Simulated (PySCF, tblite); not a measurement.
# C6H3F3O3S: excited states

Aim: compute the excited states of C6H3F3O3S (`C=Cc1c(S(=O)(=O)C(F)(F)F)c1=O`).

Computed with tblite 0.8.0 and PySCF 2.14.0 and routines of our own; the level stands in each step. Atoms count from 0.

### 1 The system as given

16 atoms, charge 0, multiplicity 1; geometry from: force field or distance geometry start.

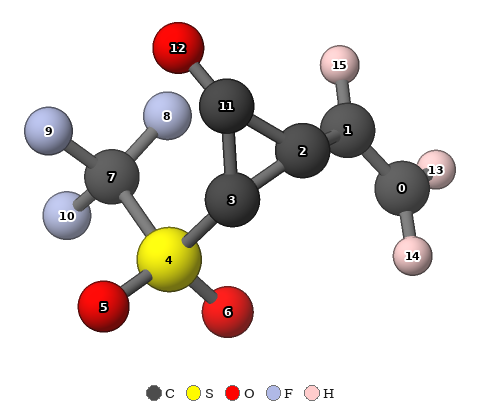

The starting geometry (carbon dark grey, sulfur yellow, oxygen red, fluorine light blue, hydrogen pink).

### 2 Relaxing the molecule with GFN2-xTB

What the job is given:

```
{"job": {"kind": "relax", "xc": "GFN2-xTB", "basis": "xTB"}, "charge": 0, "multiplicity": 1}
C      2.431400    -0.648300     0.668200
C      1.789300    -0.007600    -0.337100
C      1.025600     1.161000    -0.143500
C     -0.169600     1.435000     0.366000
S     -1.249300     0.287400     1.014700
O     -2.387500     1.044900     1.524700
O     -0.525100    -0.557700     1.943400
C     -1.799400    -0.700700    -0.411900
F     -0.773600    -1.217200    -1.151700
F     -2.611500    -0.006900    -1.261500
F     -2.546000    -1.785500    -0.015400
C      0.026700     1.784800    -1.014800
O     -0.490400     1.445600    -2.032900
H      3.018200    -1.536500     0.469800
H      2.361700    -0.304400     1.704500
H      1.891900    -0.384900    -1.333900
```

Started as:

```console
OMP_NUM_THREADS=1 python excited_run.py task.json out
```

The driver reads the jobs from task.json and runs them one after another.

Log:

```text
step      E/eV     max force
  0   -1191.31991    4.549
  1   -1191.85560    2.544
  2   -1192.06519    1.705
  3   -1192.25891    1.138
  4   -1192.39942    1.212
  5   -1192.46282    1.152
  6   -1192.53235    1.209
  7   -1192.61509    1.387
  8   -1192.70190    0.726
  9   -1192.78439    0.739
 10   -1192.82201    0.735
 11   -1192.85146    0.402
 12   -1192.86953    0.359
 13   -1192.89217    0.478
 14   -1192.91998    0.645
 15   -1192.95330    0.537
 16   -1192.98552    0.612
 17   -1193.01734    0.383
 18   -1193.04241    0.416
 19   -1193.07505    0.431
 20   -1193.09976    0.410
 21   -1193.11886    0.350
 22   -1193.13219    0.355
 23   -1193.14848    0.354
 24   -1193.16572    0.474
 25   -1193.17868    0.348
 26   -1193.18755    0.320
 27   -1193.19553    0.245
 28   -1193.20496    0.342
 29   -1193.21561    0.397
 30   -1193.22507    0.423
 31   -1193.23575    0.250
 32   -1193.24405    0.335
 33   -1193.25219    0.297
 34   -1193.25771    0.193
 35   -1193.26075    0.186
 36   -1193.26385    0.179
 37   -1193.26790    0.231
 38   -1193.27303    0.254
 39   -1193.27810    0.143
 40   -1193.28313    0.171
 41   -1193.28806    0.192
 42   -1193.29433    0.218
 43   -1193.30017    0.198
 44   -1193.30484    0.155
 45   -1193.30820    0.161
 46   -1193.31067    0.164
 47   -1193.31233    0.155
 48   -1193.31371    0.116
 49   -1193.31519    0.118
 50   -1193.31818    0.148
 51   -1193.32055    0.164
 52   -1193.32389    0.174
 53   -1193.32613    0.160
 54   -1193.32791    0.120
 55   -1193.32922    0.103
 56   -1193.33047    0.099
 57   -1193.33178    0.085
 58   -1193.33313    0.081
 59   -1193.33454    0.116
 60   -1193.33599    0.165
 61   -1193.33764    0.223
 62   -1193.33957    0.248
 63   -1193.34209    0.200
 64   -1193.34415    0.122
 65   -1193.34575    0.106
 66   -1193.34736    0.089
 67   -1193.34861    0.099
 68   -1193.34946    0.090
 69   -1193.35019    0.101
 70   -1193.35113    0.111
 71   -1193.35230    0.119
 72   -1193.35355    0.122
 73   -1193.35453    0.095
 74   -1193.35515    0.069
 75   -1193.35565    0.063
 76   -1193.35614    0.057
 77   -1193.35670    0.068
 78   -1193.35718    0.059
 79   -1193.35759    0.041
 80   -1193.35794    0.049
 81   -1193.35839    0.077
 82   -1193.35880    0.072
 83   -1193.35913    0.045
 84   -1193.35933    0.027
 85   -1193.35943    0.022
 86   -1193.35950    0.023
 87   -1193.35957    0.023
 88   -1193.35963    0.021
 89   -1193.35970    0.019
 90   -1193.35979    0.024
 91   -1193.35990    0.028
 92   -1193.36001    0.030
 93   -1193.36012    0.027
 94   -1193.36020    0.028
 95   -1193.36025    0.022
 96   -1193.36029    0.017
 97   -1193.36032    0.014
 98   -1193.36034    0.012
 99   -1193.36037    0.017
100   -1193.36042    0.023
101   -1193.36047    0.019
102   -1193.36052    0.014
103   -1193.36054    0.009
```

Along the way: (not every step is listed)

```csv
step,energy from step 0 (eV),largest force (eV/Å)
0,0.0000,4.5486
1,-0.5357,2.5443
2,-0.7453,1.7049
3,-0.9390,1.1377
4,-1.0795,1.2123
5,-1.1429,1.1518
6,-1.2124,1.2086
7,-1.2952,1.3874
8,-1.3820,0.7259
17,-1.6974,0.3835
26,-1.8676,0.3202
35,-1.9408,0.1856
44,-1.9849,0.1547
53,-2.0062,0.1596
62,-2.0197,0.2481
71,-2.0324,0.1193
80,-2.0380,0.0494
89,-2.0398,0.0188
98,-2.0404,0.0121
99,-2.0405,0.0172
100,-2.0405,0.0230
101,-2.0406,0.0192
102,-2.0406,0.0144
103,-2.0406,0.0094
```

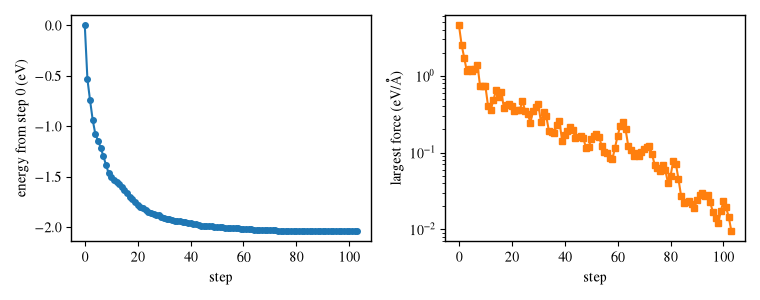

Energy and largest force along the relaxation.

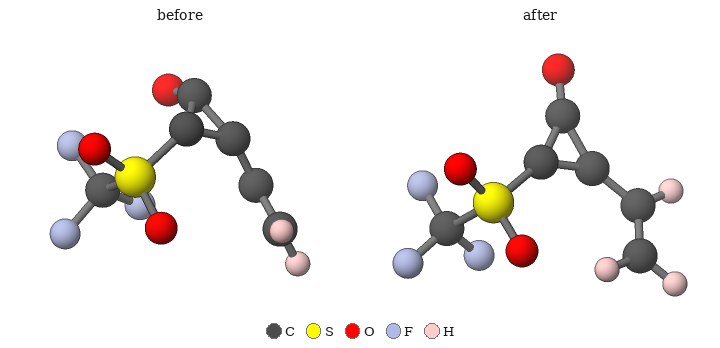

Before and after, at one scale.

Distances of close pairs at the start and the end, largest changes first:

```
  bond  before (Å)  after (Å)  change (Å)
 S4–C7       1.820      1.892      +0.072
 C3–S4       1.704      1.771      +0.067
C7–F10       1.375      1.321      -0.055
 S4–O5       1.459      1.421      -0.038
 C7–F9       1.365      1.327      -0.038
 C2–C3       1.328      1.365      +0.037
 C7–F8       1.366      1.334      -0.032
 S4–O6       1.450      1.430      -0.020
```

The next job starts from the end point, and lists it.

### 3 Vibrational analysis with GFN2-xTB

What the job is given:

```
{"job": {"kind": "ir", "xc": "GFN2-xTB", "basis": "xTB"}, "charge": 0, "multiplicity": 1}
C      2.401641    -0.739231     0.556294
C      2.251133     0.144514    -0.434811
C      1.031793     0.853511    -0.610077
C     -0.251351     1.002878    -0.168601
S     -1.338614     0.263270     1.017295
O     -2.317938     1.175780     1.494895
O     -0.564652    -0.506653     1.940416
C     -2.201049    -0.985031    -0.113237
F     -1.261932    -1.758246    -0.661854
F     -2.845856    -0.359722    -1.089974
F     -3.047423    -1.744544     0.558401
C      0.185031     1.833318    -1.254935
O     -0.023425     2.675075    -2.058132
H      3.327069    -1.272524     0.694289
H      1.602197    -0.936959     1.254006
H      3.045779     0.363509    -1.135385
```

Log:

```text
mode    cm-1     km/mol
  1       6.2      2.16
  2      27.0      0.23
  3      47.1      0.90
  4      91.4      0.27
  5     103.8      5.45
  6     126.9      4.02
  7     139.4      9.35
  8     155.2      1.55
  9     232.2      0.03
 10     257.5      2.85
 11     284.0      1.72
 12     306.3      7.47
 13     350.2     19.66
 14     393.4     17.03
 15     412.8     46.46
 16     466.1      9.07
 17     472.8      2.52
 18     486.9    126.61
 19     545.7    122.64
 20     552.0     66.64
 21     572.8    202.05
 22     666.9     20.88
 23     677.0      7.04
 24     774.5      0.32
 25     917.5      2.60
 26    1007.0     19.57
 27    1009.1     37.65
 28    1042.5     10.86
 29    1060.1    221.69
 30    1106.8    155.31
 31    1127.3     45.90
 32    1147.0     95.97
 33    1166.6    356.69
 34    1275.8      0.04
 35    1300.2    456.73
 36    1373.5     10.61
 37    1608.6     65.94
 38    1663.5    282.36
 39    2088.9   1046.63
 40    3068.8      7.02
 41    3094.3      0.47
 42    3137.2      1.97
```

Which atoms move in the most intense modes:

```csv
cm⁻¹,km/mol,atoms
487,126.6,"S4 32 %, O6 16 %, O5 15 %, C11 14 %"
573,202.1,"S4 46 %, C11 15 %"
1060,221.7,"C7 51 %, F8 16 %"
1107,155.3,"C7 62 %, F8 12 %"
1167,356.7,"O6 22 %, S4 16 %, O5 15 %, C7 14 %"
1300,456.7,"S4 43 %, O5 34 %, O6 21 %"
1664,282.4,"C2 54 %, C3 29 %"
2089,1046.6,"C11 66 %, O12 22 %"
```

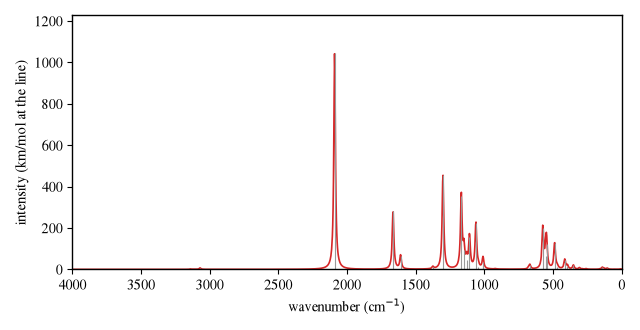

The infrared spectrum from these modes, unscaled. Lines are broadened to a width of 14 cm⁻¹ (Lorentzian).

### 4 Excited states: TDA PBE0/def2-SVP

Settings changed since step 3:

```diff
@@ -1,2 +1,2 @@
-{"job": {"kind": "ir", "xc": "GFN2-xTB", "basis": "xTB"}, "charge": 0, "multiplicity": 1}
+{"job": {"kind": "states", "xc": "PBE0", "basis": "def2-SVP", "tda": true, "soc": true, "nstates": 8, "ntriplets": 5, "nquad": 4}, "charge": 0, "multiplicity": 1}
 C      2.401641    -0.739231     0.556294
```

Level: TDA PBE0/def2-SVP excited states, vertical, gas phase, spin-orbit mean-field couplings.

Log:

```text
coarse grid: 16520 points
cycle   1  E = -1151.3133344523  dE =  3.444e+00  |g| = 1.676e+00  |ddm| = 5.270e+00
cycle   2  E = -1147.4934328987  dE =  3.820e+00  |g| = 4.412e+00  |ddm| = 6.183e+00
cycle   3  E = -1151.7238337148  dE = -4.230e+00  |g| = 7.738e-01  |ddm| = 5.336e+00
cycle   4  E = -1151.8514298608  dE = -1.276e-01  |g| = 2.443e-01  |ddm| = 1.293e+00
cycle   5  E = -1151.8612621271  dE = -9.832e-03  |g| = 9.661e-02  |ddm| = 3.340e-01
cycle   6  E = -1151.8630484085  dE = -1.786e-03  |g| = 2.979e-02  |ddm| = 1.242e-01
cycle   7  E = -1151.8632068129  dE = -1.584e-04  |g| = 1.156e-02  |ddm| = 3.738e-02
cycle   8  E = -1151.8632311597  dE = -2.435e-05  |g| = 4.352e-03  |ddm| = 1.637e-02
cycle   9  E = -1151.8632351961  dE = -4.036e-06  |g| = 1.042e-03  |ddm| = 6.328e-03
final grid: 163552 points
cycle  10  E = -1152.0200619755  dE = -1.739e-05  |g| = 1.398e-02  |ddm| = 3.762e-02
cycle  11  E = -1152.0199650248  dE =  9.695e-05  |g| = 2.621e-02  |ddm| = 4.480e-02
cycle  12  E = -1152.0200999246  dE = -1.349e-04  |g| = 3.284e-03  |ddm| = 3.260e-02
cycle  13  E = -1152.0201023989  dE = -2.474e-06  |g| = 5.115e-04  |ddm| = 4.474e-03
cycle  14  E = -1152.0201024561  dE = -5.717e-08  |g| = 1.759e-04  |ddm| = 7.341e-04
cycle  15  E = -1152.0201024628  dE = -6.697e-09  |g| = 5.998e-05  |ddm| = 2.286e-04
cycle  16  E = -1152.0201024635  dE = -7.467e-10  |g| = 1.884e-05  |ddm| = 8.153e-05
converged SCF energy = -1152.0201024635

Singlet excitations
state   eV       nm        f     d(h-e)  d(exc)  Lambda  PR(NTO)  |dmu|/D   mu/D   main configurations
  1   3.0591   405.3   0.00049   1.832   3.342   0.411   1.004    4.240    3.024   H->L 0.99
  2   5.0565   245.2   0.02679   1.643   3.445   0.428   1.125    4.626    2.791   H-2->L 0.71, H-1->L 0.11, H-3->L 0.08
  3   5.0993   243.1   0.16708   0.852   3.224   0.633   1.830    1.945    3.718   H-1->L 0.56, H->L+1 0.29
  4   5.1862   239.1   0.07474   0.931   3.159   0.514   1.859    2.343    2.682   H->L+1 0.59, H-2->L 0.17, H-1->L 0.16
  5   5.4148   229.0   0.03391   1.974   3.608   0.361   1.025                     H-3->L 0.84
  6   5.9094   209.8   0.00325   2.257   3.537   0.410   1.022                     H-4->L 0.89
  7   6.3410   195.5   0.02196   0.666   3.443   0.491   1.166                     H-6->L 0.52, H-5->L 0.36
  8   6.3451   195.4   0.02596   0.536   3.475   0.521   1.235                     H-6->L 0.42, H-5->L 0.40, H-1->L+1 0.10

Triplet excitations (Tamm-Dancoff)
state   eV     d(h-e)  d(exc)  Lambda  PR(NTO)   main configurations
  1   2.7270   1.670   3.217   0.418   1.010   H->L 0.96
  2   2.9740   0.382   2.730   0.744   1.057   H-1->L 0.92
  3   4.6766   0.664   2.532   0.641   1.668   H-5->L 0.55, H-1->L+1 0.21
  4   4.7570   0.894   2.901   0.483   1.086   H->L+1 0.84
  5   4.8106   1.731   3.392   0.394   1.071   H-2->L 0.88
S1 - T1 = 0.3321 eV

Spin-orbit couplings |<S|Hso|T>| (cm-1)
             T1       T2       T3       T4       T5
S0        2.934    0.810    5.842   31.452   11.621
S1        2.111   14.929   19.933    3.797    9.186
S2       16.046    4.498    7.140    1.103    6.571
S3       16.125    4.674    6.925    4.510   11.021
S4        7.093    4.528    3.877    2.628    6.913
S5       17.047    4.481    8.007    3.335   26.524
S6       15.284    4.434    4.425    3.538   19.134
S7       21.203    4.836    4.136    6.287   20.138
S8        7.937    0.994    3.981    5.532   24.724
T1 sublevels (cm-1): 0.000 0.006 0.095   radiative rates (1/s): 0.418 3.32 157
```

Run time: 73 s. Hardware: 1 thread of Arm Neoverse V2, shared host; peak memory 0.94 GiB.

From this job:

```
  quantity    value
S1 less T1  0.33 eV
```

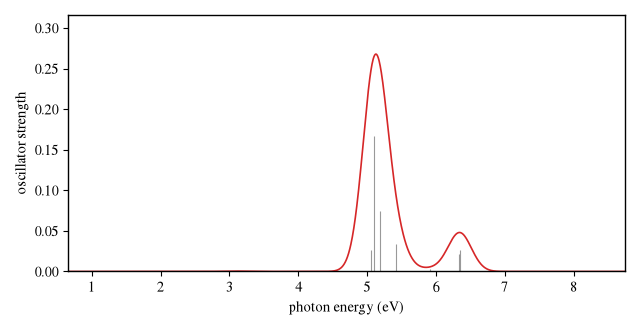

Absorption lines of the singlets. Lines are broadened to a width of 0.40 eV (Gaussian).

The fields below are evaluated on a grid from the run's orbitals.

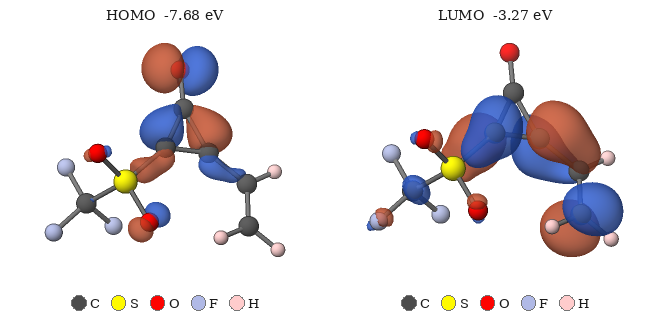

Frontier orbitals at PBE0/def2-SVP; each surface holds 70 % of the orbital's density, blue and red mark the sign.

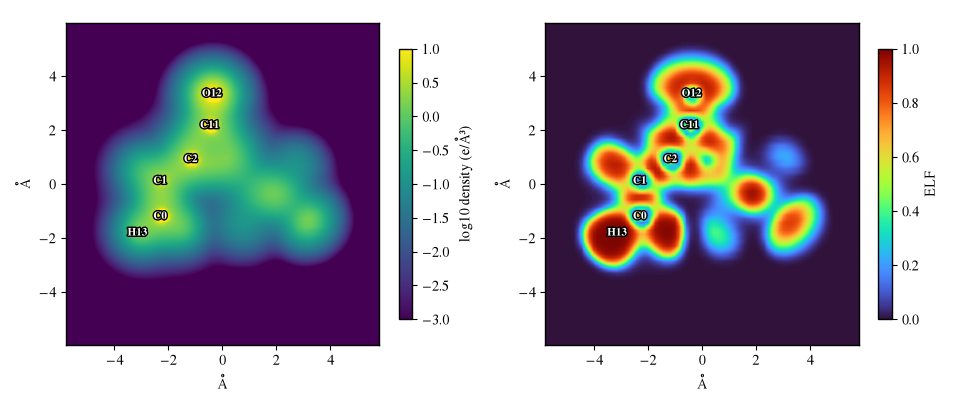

Density (left) and ELF (right) in a plane through or near 6 of the atoms.

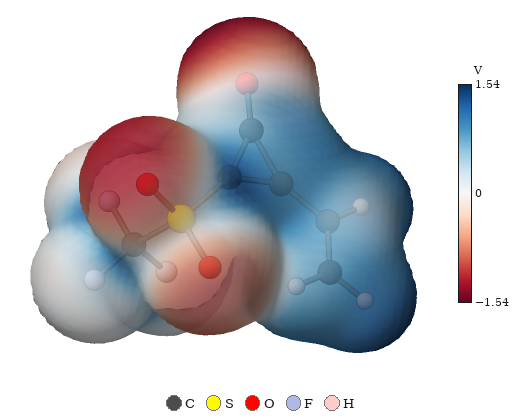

The potential that a unit positive charge feels on the 0.002 e/bohr³ surface, from -1.41 V near O12 to 1.54 V near H13.

### 5 What came out

| quantity | value |
| --- | --- |
| strongest single infrared mode (GFN2-xTB) | 2089 cm⁻¹, 1047 km/mol |
| zero-point energy (GFN2-xTB) | 52.0 kcal/mol |
| S1 less T1 (step 4, TDA PBE0/def2-SVP) | 0.33 eV |
| surface potential, least and greatest | -1.41 V and 1.54 V |

**Reading.** All 42 modes are real, so the xTB geometry is a minimum. The strongest single mode, at 2089 cm⁻¹, moves mainly C11. Unscaled tight-binding wavenumbers are off by several per cent, some by more. Its intensities can rank the bands wrongly. In step 4, the number of triplets below S1 is 2, and the largest singlet-triplet spin-orbit coupling is S0–T4, 31.45 cm⁻¹. By nearest atom (PBE0/def2-SVP), the HOMO sits on O12 50 %; C2, C3 about 13 % each and the LUMO on C0, C2, C3 about 23 % each; C1 7 %.
